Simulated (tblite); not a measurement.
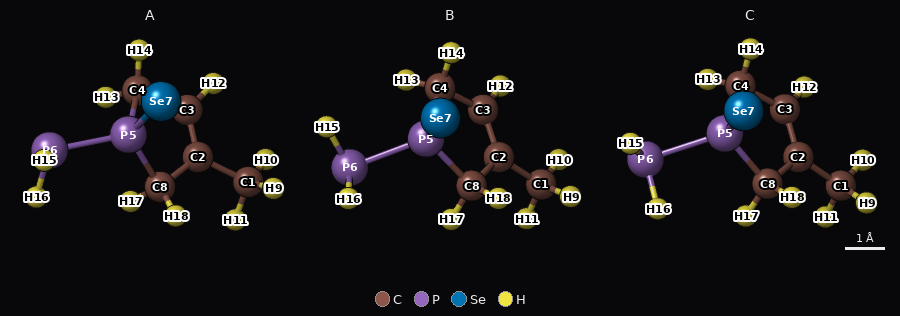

3 geometries from one relaxation of C₅H₁₀P₂Se, in shuffled order. The picture is a ball-and-stick view, seen at a tilt.

All numbers below come from GFN2-xTB geometry optimisation, gas phase (tblite 0.8.0). 

Q: Order the frames from highest to lowest energy.

A: A, C, B. They are steps 0, 66, 127, at +1.395 eV, +0.057 eV relative to the last. The largest move after the best rigid fit is that of H15, 1.87 Å. By element the largest moves are H 1.87 Å, P 0.95 Å, Se 0.90 Å, C 0.44 Å. Near-neighbour distances that change, for instance: P5–Se7 1.950 → 2.106 Å, P6–H15 1.453 → 1.392 Å, P5–P6 2.136 → 2.195 Å, P6–H16 1.441 → 1.392 Å. Bond angles that change, for instance: P5–P6–H15 108.1° → 90.8°, H15–P6–H16 107.3° → 92.3°, C4–P5–Se7 105.3° → 115.3°. Among other motions, torsion angles change about P5–C8 by about 40°, C4–P5 by about 30°, C3–C4 by about 25°. After 127 geometry steps the energy has fallen by 1.395 eV.

Cost: the GFN2-xTB geometry optimisation behind this (18 atoms in its input) took 2 s of wall time on one thread of Arm Neoverse N1, with a peak memory of 0.18 GiB. The host was shared with other jobs, which can slow a run.
